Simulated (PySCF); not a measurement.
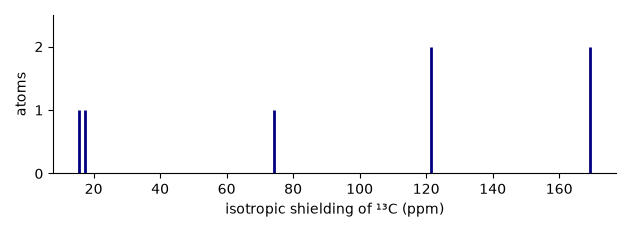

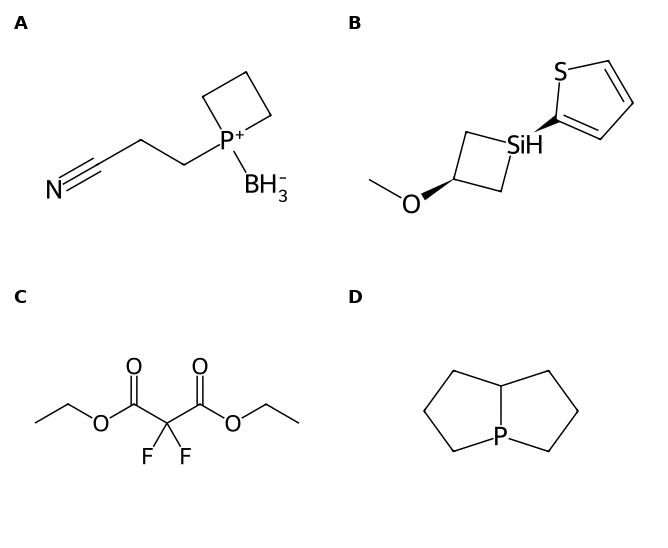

The sticks are computed shieldings of one of the molecules, for one fixed geometry (PBE0-D3(BJ)/def2-SVP) with near-equal lines merged to their mean. Low shielding means a high chemical shift. Method: GIAO PBE0/pcSseg-1 NMR shielding, non-relativistic, gas phase (PySCF 2.14.0).

Which molecule gives this pattern?

Answer. C, `CCOC(=O)C(F)(F)C(=O)OCC`. Its 7 C atoms give lines at 15.5, 17.4, 74.2, 121.3 (2 atoms), 169.4 (2 atoms) ppm.

Run times: 4 timed runs behind this (PBE0/pcSseg-1 NMR shielding) took 23 to 45 s of wall time each, on 1 to 2 threads of various AMD EPYC, Arm Neoverse and Intel Xeon processors. Shared hosts.
